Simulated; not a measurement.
# Energy of Hf2NO2 along a shift of atoms along one path

System: Hf2NO2 (slab, 5 atoms in the cell).
Method: DFT PBE+D3(BJ), scalar-relativistic, plane waves, PAW, PAW set soft_1, no spin polarisation.

The 7 runs differ only in the geometry, by a shift of atoms along one path in a fixed cell. The shift s is measured from run 4: O5 moves along the Cartesian direction (0.00, 0.00, −1.00), and Hf1, Hf2 and O4 with it in fixed proportion.

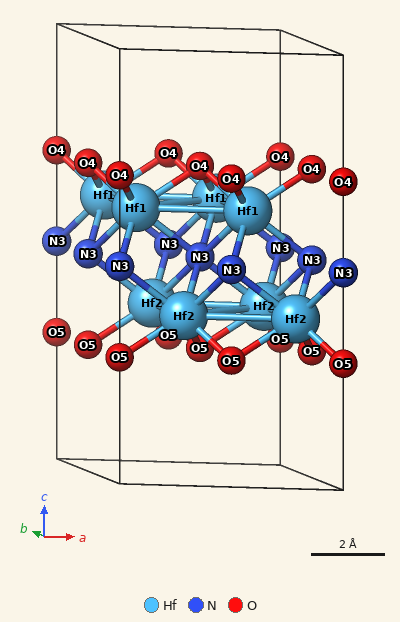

Figure 1. The structure of run 4 (ball-and-stick view of the 2 × 2 repeat of the cell, with the vacuum cut short, seen slightly off an axis; atoms are numbered from 1 in the order of the input). An atom can appear more than once, as a periodic image.

### Input of run 4
```yaml
crystal:
  lattice:
    - [3.171, 0.0, 0.0]
    - [-1.5855, 2.7461665554, 0.0]
    - [0.0, 0.0, 34.0]
  atoms:
    - { symbol: Hf, position: [0.3333333333, 0.6666666667, 0.5418264164] }
    - { symbol: Hf, position: [0.6666666667, 0.3333333333, 0.4581735836] }
    - { symbol: "N", position: [0.0, 0.0, 0.5] }
    - { symbol: O, position: [0.0, 0.0, 0.5740147059] }
    - { symbol: O, position: [0.0, 0.0, 0.4259852941] }
  periodic: [true, true, false]
basis:
  ecutwfc: 420
kpoints:
  mp_grid: { grid: [15, 15, 1] }
hamiltonian:
  xc: pbe
  pseudopotentials: { kind: paw, paw: { folder: soft_1 } }
  dispersion: d3bj
scf:
  occupations: { method: gaussian, width: 0.1 }
output:
  forces: true
  stress: true
  eigenvalues: true
```

Command:
```bash
dft run input.yaml --threads 1 --pin off --max-ram 3072MiB --backend cpu --events-out ev --progress --plain --runs-dir out
```

Lattice vectors (Å) and fractional positions of run 4:
```
   3.171000    0.000000    0.000000
  -1.585500    2.746167    0.000000
   0.000000    0.000000   34.000000
Hf  0.333333  0.666667  0.541826
Hf  0.666667  0.333333  0.458174
N   0.000000  0.000000  0.500000
O   0.000000  0.000000  0.574015
O   0.000000  0.000000  0.425985
```

Run 3 differs from it as follows:
```diff
-    - { symbol: Hf, position: [0.3333333333, 0.6666666667, 0.5418264164] }
-    - { symbol: Hf, position: [0.6666666667, 0.3333333333, 0.4581735836] }
+    - { symbol: Hf, position: [0.3333333333, 0.6666666667, 0.5410950981] }
+    - { symbol: Hf, position: [0.6666666667, 0.3333333333, 0.4589049019] }
-    - { symbol: O, position: [0.0, 0.0, 0.5740147059] }
-    - { symbol: O, position: [0.0, 0.0, 0.4259852941] }
+    - { symbol: O, position: [0.0, 0.0, 0.5727205882] }
+    - { symbol: O, position: [0.0, 0.0, 0.4272794118] }
```

### Results, with one run withheld

| run | shift s of O5 (Å) | free energy per atom, from the lowest run given (meV) | force along the path (eV/Å) |
| --- | --- | --- | --- |
| 1 | −0.1310 | 36.31 | 3.215 |
| 2 | −0.0875 | 13.91 | 1.952 |
| 3 | −0.0440 | ? | ? |
| 4 | 0.0000 | 0.00 | −0.302 |
| 5 | 0.0435 | 7.01 | −1.296 |
| 6 | 0.0870 | 22.33 | −2.215 |
| 7 | 0.1305 | 45.36 | −3.067 |

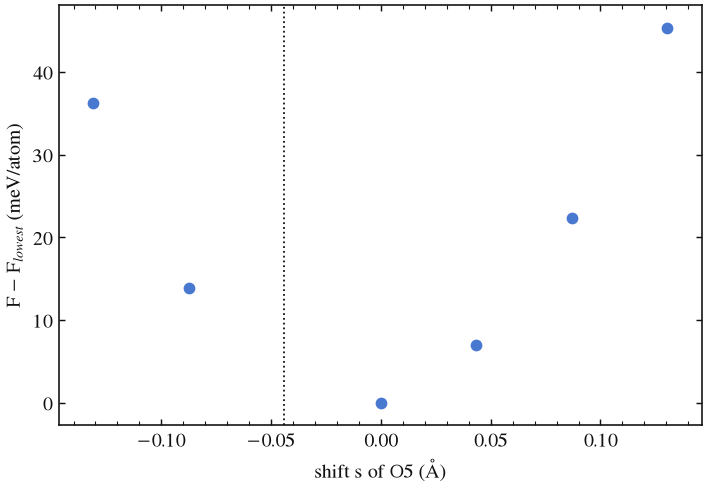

Figure 2. Free energy per atom of the runs given; the dotted line marks run 3.

Estimate the energy of run 3 from the others.

A cubic polynomial in the coordinate, fitted to the 6 runs given, misses them by at most 0.04 meV per atom. With x = s − 0.0071, it reads F = 0.51945 + 94.175 x + 2358.6 x² − 1442.9 x³ (meV per atom). At run 3 it gives 2.06 meV per atom, and the run itself gives 2.07. The slope of the fit gives a force −dF/ds of 0.791 eV/Å along the path (summed over the atoms that move), and the printed forces give 0.786 eV/Å. The fit has its minimum at s = −0.0125 Å.

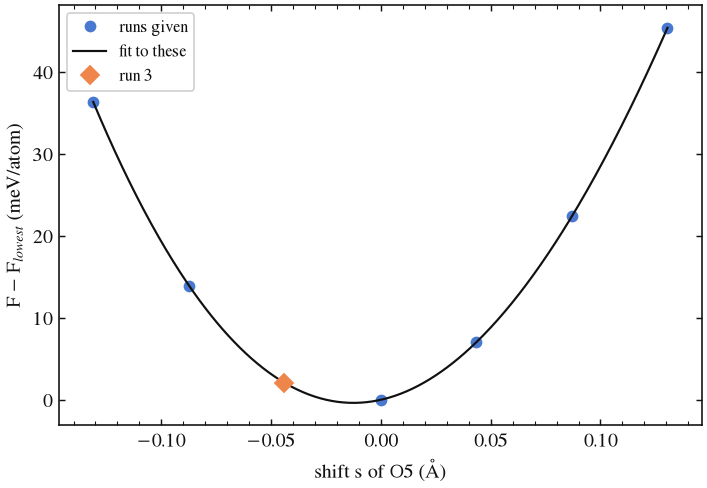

Figure 3. The fit and the withheld run.

### Output, shortened to warnings, some set-up lines, iterations and results (run 3)
```
Basis set: ecut = 420 eV, 5765 PW (Γ), exchange–correlation on 48×48×480 points (8 copies of the dense FFT grid, shifted against one another)
Symmetry: 12 space group operations
k-points: 27 of 225
Initial density: superposition of atomic densities (neutral atoms: chi_scale 0, normalization atom)
[...]
SCF iter   1: F=—  HF=-32976.778479 eV  |F-HF|=—  |Δ(HF+E_count)|=         —  Δρ=8.04e-2  dr2=2.29e1  ethr=3.10e-3  ⟨swp⟩=10.8  Hψ=6645  notcnv=0  defer=3
SCF iter   2: F=—  HF=-32974.298703 eV  |F-HF|=—  |Δ(HF+E_count)|=    2.48e0  Δρ=8.31e-2  dr2=1.72e1  ethr=3.10e-3  ⟨swp⟩=5.7  Hψ=3787  notcnv=0  defer=72
SCF iter   3: F=—  HF=-32970.837671 eV  |F-HF|=—  |Δ(HF+E_count)|=    3.46e0  Δρ=1.13e-2  dr2=5.99e-1  ethr=3.10e-3  ⟨swp⟩=4.6  Hψ=3341  notcnv=0  defer=72
SCF iter   4: F=—  HF=-32970.802931 eV  |F-HF|=—  |Δ(HF+E_count)|=   3.47e-2  Δρ=4.00e-3  dr2=4.05e-2  ethr=8.68e-4  ⟨swp⟩=3.3  Hψ=2606  notcnv=0  defer=71
SCF iter   5: F=—  HF=-32970.742262 eV  |F-HF|=—  |Δ(HF+E_count)|=   6.07e-2  Δρ=2.46e-3  dr2=1.21e-2  ethr=5.87e-5  ⟨swp⟩=3.7  Hψ=3043  notcnv=0  defer=71
SCF iter   6: F=—  HF=-32970.741743 eV  |F-HF|=—  |Δ(HF+E_count)|=   5.19e-4  Δρ=7.51e-4  dr2=2.48e-3  ethr=1.75e-5  ⟨swp⟩=3.7  Hψ=2705  notcnv=0  defer=71
SCF iter   7: F=—  HF=-32970.741933 eV  |F-HF|=—  |Δ(HF+E_count)|=   1.89e-4  Δρ=2.87e-4  dr2=2.67e-4  ethr=3.59e-6  ⟨swp⟩=2.3  Hψ=1530  notcnv=0  defer=71
SCF iter   8: F=—  HF=-32970.741992 eV  |F-HF|=—  |Δ(HF+E_count)|=   5.99e-5  Δρ=1.02e-4  dr2=3.04e-5  ethr=3.87e-7  ⟨swp⟩=3.1  Hψ=2408  notcnv=0  defer=71
SCF iter   9: F=—  HF=-32970.741982 eV  |F-HF|=—  |Δ(HF+E_count)|=   1.07e-5  Δρ=3.31e-5  dr2=3.48e-6  ethr=4.41e-8  ⟨swp⟩=3.5  Hψ=2508  notcnv=0  defer=71
SCF iter  10: F=—  HF=-32970.741982 eV  |F-HF|=—  |Δ(HF+E_count)|=   3.32e-7  Δρ=9.72e-6  dr2=1.23e-7  ethr=5.04e-9  ⟨swp⟩=3.5  Hψ=2740  notcnv=0  defer=71
SCF iter  11: F=-32970.741983 eV  HF=-32970.741982 eV  |F-HF|=1.42e-7  |Δ(HF+E_count)|=   3.32e-7  Δρ=2.04e-6  dr2=5.40e-9  ethr=1.45e-10  ⟨swp⟩=23.1  Hψ=9283  notcnv=0
SCF 1 converged in 11 iterations: F = -32970.741983 eV  dr2 = 5.40e-9
SCF converged after 11 iterations
Free energy (F): -32970.741983 eV
Harris-Foulkes:  -32970.741982 eV  (|F-HF|=1.42e-7)
Internal energy: -32970.728872 eV  (E = F + TS)
E sigma→0 (E₀):  -32970.735427 eV
Entropy (-TS):   -0.013110 eV (-2.622 meV/atom)
Fermi energy:    -6.225113 eV
--- Per-component energies (eV) ---
  E_band       = -1566.458153
  E_kinetic    = 1278.112906
  E_local      = -339922.953210  (includes V_loc(G=0)·N_el)
  E_nonlocal   = 263.224900
  E_hartree    = 168905.886329
  E_xc         = -735.549840
  E_vxc        = -767.659323  (∫ρ·V_xc dr)
  E_paw        = -15850.229736  (= ΣΔE_a)
  E_vpaw       = -228.955673  (= ΣTr[D̂ρ^β])
  E_aug_tail   = 0.002503  (compensation charges beyond the density's cutoff)
  E_ewald      = 153091.740003
  E_disp       = -0.962727  (pairwise vdW)
  E_smearing   = -0.013110  (= −TS)
  E_closure    = 0.000000  (closes the sum)
  Σ components = -32970.741983   (vs F -32970.741983, Δ=0.00e0)
--- Forces (eV/Å), atoms counted from 1 ---
  atom   1  Hf     0.00000000    -0.00000000     0.30497156
  atom   2  Hf     0.00000000     0.00000000    -0.30497156
  atom   3  N     -0.00000000    -0.00000000     0.00000000
  atom   4  O      0.00000000    -0.00000000     0.22076440
  atom   5  O      0.00000000     0.00000000    -0.22076440
  max |Σ_I F_I| component: 3.16e-30 eV/Å
--- 2D stress c σ (N/m, compression-positive) ---
       -4.785591       0.000000       0.000000
        0.000000      -4.785591       0.000000
        0.000000       0.000000       0.000000
  P = ½ c Tr σ = -4.7856 N/m
  ° read free of the cell's end (the report's vacuum.weakly_bound_levels)
```

Notes: Spin–orbit coupling is left out, which matters for Hf. The cell holds an odd number of electrons but the run has no spin polarisation, so a band is left half filled.

Timing: 7 timed runs behind this (PBE+D3(BJ) single point; inputs of 5 atoms) needed 19 to 24 s of wall time each (median 21 s), on one thread of Intel Xeon Platinum 8488C (Sapphire Rapids). The hosts were shared with other jobs. The program was a development build.
